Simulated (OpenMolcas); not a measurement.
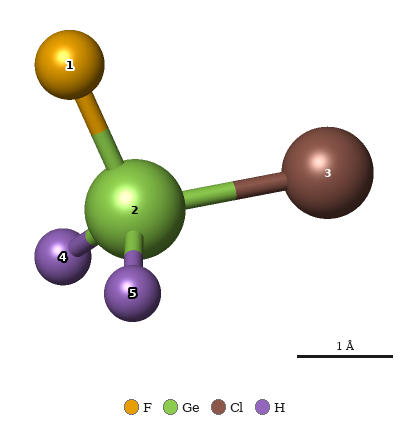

Fig. 1: The structure as given in the input (ball-and-stick view, seen at a tilt; atoms are numbered from 1 in the order of the input). Sticks mark near contacts. Bond lengths as drawn: Cl–Ge 2.13 Å, F–Ge 1.73 Å and Ge–H 1.53 Å.

GeH2ClF: excited-state calculation (part 1 of 3)

System: GeH2ClF.
Method: MC-PDFT (ftBLYP)/ANO-RCC-VDZ, DKH2 (OpenMolcas 26.06).

The geometry comes from this level: PBE0-D4/def2-TZVP.

**Input**
```
* ClFGeH2 MC-PDFT
&GATEWAY
Coord
5
bohr
F     -0.45731372    -0.95998087     3.00201892
Ge     0.26437268    -0.16856357    -0.08598254
Cl    -2.62728623     2.35252005    -1.32072959
H      0.12774549    -2.59931828    -1.63914844
H      2.78677912     1.23625883    -0.03458199
Basis=ANO-RCC-VDZ
Group=NoSym
&SEWARD
&RASSCF
FileOrb=$CurrDir/step2.RasOrb
Spin=1
Nactel=4 0 0
Inactive=28
Ras2=4
CIRoot=4 4 1
OrbListing=NoCore
OrbAppear=Compact
&MCPDFT
KSDFT=FT:BLYP
```

Hardware: 1 thread of Intel Xeon (Granite Rapids), 64 GiB of memory available, shared host.

Command:
```bash
export MOLCAS_MEM=1860
pymolcas step5.inp > step5.log
```

**Output**
```
--- Start Module: gateway ---

                                              &GATEWAY

                       available to each process: 1.9 GB of memory, 1 thread

++    Symmetry information:
      ---------------------

                    Character Table for C1

                             E
                    a        1  x, y, xy, Rz, z, xz, Ry, yz, Rx, I
--

++    Basis set information:
      ----------------------

      Basis set label: F.ANO-RCC...3S2P.

      Electronic valence basis set:
      ------------------
      Associated Effective Charge   9.000000 au
      Associated Actual Charge      9.000000 au
      Nuclear Model: Point charge

      Shell  nPrim  nBasis  Cartesian Spherical Contaminant
         s      14       3        X
         p       9       2        X

      Basis set label: GE.ANO-RCC...5S4P1D.

      Electronic valence basis set:
      ------------------
      Associated Effective Charge  32.000000 au
      Associated Actual Charge     32.000000 au
      Nuclear Model: Point charge

      Shell  nPrim  nBasis  Cartesian Spherical Contaminant
         s      20       5        X
         p      17       4        X
         d      11       1                 X

      Basis set label: CL.ANO-RCC...4S3P.

      Electronic valence basis set:
      ------------------
      Associated Effective Charge  17.000000 au
      Associated Actual Charge     17.000000 au
      Nuclear Model: Point charge

      Shell  nPrim  nBasis  Cartesian Spherical Contaminant
         s      17       4        X
         p      12       3        X

      Basis set label: H.ANO-RCC...2S.

      Electronic valence basis set:
      ------------------
      Associated Effective Charge   1.000000 au
      Associated Actual Charge      1.000000 au
      Nuclear Model: Point charge

      Shell  nPrim  nBasis  Cartesian Spherical Contaminant
         s       8       2        X
--

++    Molecular structure info:
      -------------------------

                    ************************************************
                    **** Cartesian Coordinates / bohr, angstrom ****
                    ************************************************

     Center  Label                x              y              z                     x              y              z
        1      F1              -0.457314      -0.959981       3.002019             -0.242000      -0.508000       1.588600
        2      GE2              0.264373      -0.168564      -0.085983              0.139900      -0.089200      -0.045500
        3      CL3             -2.627286       2.352520      -1.320730             -1.390300       1.244900      -0.698900
        4      H4               0.127745      -2.599318      -1.639148              0.067600      -1.375500      -0.867400
        5      H5               2.786779       1.236259      -0.034582              1.474700       0.654200      -0.018300

                    ***************************************
                    *    InterNuclear Distances / bohr    *
                    ***************************************

               1 F1            2 GE2           3 CL3           4 H4            5 H5
    1 F1       0.000000
    2 GE2      3.268475        0.000000
    3 CL3      5.862388        4.030156        0.000000
    4 H4       4.956829        2.887830        5.675587        0.000000
    5 H5       4.956667        2.887681        5.675590        4.935255        0.000000

                    *******************************************
                    *    InterNuclear Distances / angstrom    *
                    *******************************************

               1 F1            2 GE2           3 CL3           4 H4            5 H5
    1 F1       0.000000
    2 GE2      1.729602        0.000000
    3 CL3      3.102242        2.132666        0.000000
    4 H4       2.623041        1.528174        3.003392        0.000000
    5 H5       2.622955        1.528095        3.003393        2.611625        0.000000

                    **************************************
                    *    Valence Bond Angles / degree    *
                    **************************************
                          Atom centers                 Phi
                      4 H4       2 GE2      5 H5       117.41
--

            Nuclear Potential Energy            281.18260714 au

--- Stop Module: gateway /rc=_RC_ALL_IS_WELL_ ---

--- Start Module: seward ---

                                              &SEWARD

                       available to each process: 1.9 GB of memory, 1 thread

               SEWARD will generate:
                  Multipole Moment integrals up to order  2
                  Kinetic Energy integrals
                  Nuclear Attraction integrals (point charge)
                  One-Electron Hamiltonian integrals
                  Velocity integrals
                  Relativistic Douglas-Kroll-Hess integrals:
                    - Parametrization         : EXP
                    - DKH order of Hamiltonian: 2
                    - DKH order of Properties : 0
                         - multipole moment operators
                         - electric potential operators
                         - contact operators
                  Orbital angular momentum around ( -0.6011   0.3864   0.0216 )
                  Velocity quadrupole around ( -0.6011   0.3864   0.0216 )
                  Atomic mean-field integrals
                  Two-Electron Repulsion integrals

                   Integrals are discarded if absolute value <: 1.00E-14
                   Integral cutoff threshold is set to       <: 1.00E-16

            Nuclear Potential Energy            281.18260714 au

      Basis set specifications :
      Symmetry species         a
      Basis functions           48

--- Stop Module: seward /rc=_RC_ALL_IS_WELL_ ---
--- Module seward spent 2 seconds ---

--- Start Module: rasscf ---

                                              &RASSCF

                       available to each process: 1.9 GB of memory, 1 thread

      Header of the ONEINT file:
      --------------------------

      OrdInt status: non-squared

      Cartesian coordinates in angstrom:
      -----------------------------------------------------
      No.  Label        X            Y            Z
      -----------------------------------------------------
       1   F1        -0.24200000  -0.50800000   1.58860000
       2   GE2        0.13990000  -0.08920000  -0.04550000
       3   CL3       -1.39030000   1.24490000  -0.69890000
       4   H4         0.06760000  -1.37550000  -0.86740000
       5   H5         1.47470000   0.65420000  -0.01830000
      -----------------------------------------------------
      Nuclear repulsion energy =  281.18260714

++    Wave function specifications:
      -----------------------------

      Number of closed shell electrons          56
      Number of electrons in active shells       4
      Max number of holes in RAS1 space          0
      Max nr of electrons in RAS3 space          0
      Number of inactive orbitals               28
      Number of active orbitals                  4
      Number of secondary orbitals              16
      Spin quantum number                      0.0
      State symmetry                             1
--

++    Orbital specifications:
      -----------------------

      Symmetry species                           1
                                                 a
      Frozen orbitals                            0
      Inactive orbitals                         28
      Active orbitals                            4
      RAS1 orbitals                              0
      RAS2 orbitals                              4
      RAS3 orbitals                              0
      Secondary orbitals                        16
      Deleted orbitals                           0
      Number of basis functions                 48
--

++    CI expansion specifications:
      ----------------------------

      Number of CSFs                            20
      Number of spin combinations               21
      Number of determinants                    36
      Number of root(s) required                 4
      Root chosen for geometry opt.              4
      CI roots used                              1     2     3     4
      weights                                0.250 0.250 0.250 0.250
      highest root included in the CI            4
      max. size of the explicit Hamiltonian     20
--

++    Optimization specifications:
      ----------------------------

      RASSCF algorithm: Conventional
      Maximum number of macro iterations       200
      Maximum number of SX iterations          100
      Threshold for RASSCF energy            1.000E-08
      Threshold for max MO rotation          1.000E-01
      Threshold for max BLB element          1.000E-04
      Level shift parameter                  5.000E-01
      Make Quasi-Newton update
--

      The MO-coefficients are taken from the file:
      step2.RasOrb
      Title: RASSCF average (pseudo-natural) orbitals

      Total molecular charge    0.00

      ************************************************************************************************************************
      *                                            Wave function control section                                             *
      ************************************************************************************************************************

                                         RASSCF iterations: Energy and convergence statistics
                                         ----------------------------------------------------

          iter iter root      energy       change     param      element    value   shift minimum  type update hh:mm:ss
 Nr of preliminary CI iterations:   1
      Total energies have been shifted. Add                -2000.00 au
        1   1    3    0  -658.44643357    0.00E+00   1.30E-05   21  33 1  4.44E-06   0.35   0.00    SX    NO    0:00:00
        2   1    3    0  -658.44643357   -1.67E-10   8.67E-06   32  35 1  1.71E-06   0.35   0.00    SX    NO    0:00:00
        3   1    3    0  -658.44643357   -4.27E-11   5.85E-06   32  35 1  1.15E-06   0.35   0.00    SX    NO    0:00:00
        4   1    2    0  -658.44643357   -1.86E-11   3.96E-06   32  35 1  7.83E-07   0.35   0.00    SX    NO    0:00:00
      Convergence after  4 iterations
        5   1    2    0  -658.44643357   -1.68E-11   3.96E-06   32  35 1  5.34E-07   0.35   0.00    SX    NO    0:00:00

      ************************************************************************************************************************
                                                      Wave function printout:
                       occupation of active orbitals, and spin coupling of open shells (u,d: Spin up or down)
      ************************************************************************************************************************

      Note: transformation to natural orbitals
      has been made, which may change the order of the CSFs.

      printout of CI-coefficients larger than  0.05 for root  1
      energy=   -2658.648018
      conf/sym  1111     Coeff  Weight
             1  2200   0.99321 0.98647
             5  u20d  -0.11295 0.01276

      printout of CI-coefficients larger than  0.05 for root  2
      energy=   -2658.402907
      conf/sym  1111     Coeff  Weight
             2  2ud0   0.99923 0.99846

      printout of CI-coefficients larger than  0.05 for root  3
      energy=   -2658.398294
      conf/sym  1111     Coeff  Weight
             4  u2d0  -0.99878 0.99756

      printout of CI-coefficients larger than  0.05 for root  4
      energy=   -2658.336515
      conf/sym  1111     Coeff  Weight
             3  2u0d   0.99839 0.99679
            11  ud02   0.05583 0.00312

      Natural orbitals and occupation numbers for root  1
      sym 1:   1.998220   1.999688   0.000555   0.001537

      Natural orbitals and occupation numbers for root  2
      sym 1:   1.999713   1.000006   0.999992   0.000289

      Natural orbitals and occupation numbers for root  3
      sym 1:   0.991002   1.999923   1.009026   0.000049

      Natural orbitals and occupation numbers for root  4
      sym 1:   1.999871   1.000001   0.000135   0.999993

      ************************************************************************************************************************
      *                                                    Final results                                                     *
      ************************************************************************************************************************

++    Final optimization conditions:
      ------------------------------

      Average CI energy                           -2658.44643357
      RASSCF energy for state  4                  -2658.33651454
      Super-CI energy                                -0.00000000
      RASSCF energy change                           -0.00000000
      Max change in MO coefficients               3.549E-06
      Max non-diagonal density matrix element     3.956E-06
      Maximum BLB matrix element                  5.343E-07
      (orbital pair  32,  35 in symmetry   1)
      Norm of electronic gradient            1.388E-01
--

      Final state energy(ies):
      ------------------------

::    RASSCF root number  1 Total energy:  -2658.64801845
::    RASSCF root number  2 Total energy:  -2658.40290730
::    RASSCF root number  3 Total energy:  -2658.39829400
::    RASSCF root number  4 Total energy:  -2658.33651454

++    Molecular orbitals:
      -------------------

      Pseudonatural active orbitals and approximate occupation numbers

      MOLECULAR ORBITALS FOR SYMMETRY SPECIES 1: a

      INDEX  ENERGY  OCCUPATION COEFFICIENTS ...
          1 -410.8336    2.0000
                10 GE2    1s     ( 1.0000)
          2 -105.3044    2.0000
                32 CL3    1s     ( 1.0000)
          3  -53.4809    2.0000
                11 GE2    2s     ( 1.0000)
          4  -46.5783    2.0000
                15 GE2    2px    ( 0.6971)  19 GE2    2py    (-0.6280)  23 GE2    2pz    ( 0.3460)
          5  -46.5773    2.0000
                15 GE2    2px    (-0.4730)  23 GE2    2pz    ( 0.8801)
          6  -46.5768    2.0000
                15 GE2    2px    ( 0.5389)  19 GE2    2py    ( 0.7772)  23 GE2    2pz    ( 0.3250)
          7  -26.2521    2.0000
                 1 F1     1s     ( 1.0000)
          8  -10.7313    2.0000
                33 CL3    2s     ( 0.9996)
          9   -8.1312    2.0000
                36 CL3    2px    ( 0.7197)  39 CL3    2py    (-0.6252)  42 CL3    2pz    ( 0.3018)
         10   -8.1296    2.0000
                36 CL3    2px    ( 0.5388)  39 CL3    2py    ( 0.7772)  42 CL3    2pz    ( 0.3251)
         11   -8.1286    2.0000
                36 CL3    2px    (-0.4378)  42 CL3    2pz    ( 0.8962)
         12   -7.4723    2.0000
                12 GE2    3s     ( 0.9996)
         13   -5.2848    2.0000
                16 GE2    3px    ( 0.6829)  20 GE2    3py    (-0.6288)  24 GE2    3pz    ( 0.3716)
         14   -5.2810    2.0000
                16 GE2    3px    (-0.4933)  24 GE2    3pz    ( 0.8696)
         15   -5.2796    2.0000
                16 GE2    3px    ( 0.5387)  20 GE2    3py    ( 0.7771)  24 GE2    3pz    ( 0.3252)
         16   -1.6909    2.0000
                 2 F1     2s     ( 0.2472)  27 GE2    3d2-   ( 0.2828)  28 GE2    3d1-   (-0.2989)  29 GE2    3d0    ( 0.7981)
                30 GE2    3d1+   (-0.3160)
         17   -1.6798    2.0000
                27 GE2    3d2-   ( 0.5528)  28 GE2    3d1-   ( 0.6612)  29 GE2    3d0    (-0.1160)  30 GE2    3d1+   (-0.4803)

         18   -1.6745    2.0000
                27 GE2    3d2-   ( 0.3100)  28 GE2    3d1-   (-0.1383)  30 GE2    3d1+   ( 0.2983)  31 GE2    3d2+   ( 0.8899)

         19   -1.6728    2.0000
                27 GE2    3d2-   ( 0.6456)  30 GE2    3d1+   ( 0.6182)  31 GE2    3d2+   (-0.4391)
         20   -1.6714    2.0000
                27 GE2    3d2-   (-0.3101)  28 GE2    3d1-   ( 0.6589)  29 GE2    3d0    ( 0.5307)  30 GE2    3d1+   ( 0.4292)
```

Cost: the OpenMolcas run behind this (5 atoms in its input) took 4.8 s of wall time on one thread of Intel Xeon 6975P-C (Granite Rapids). The machine was shared with other jobs, which can slow a run.
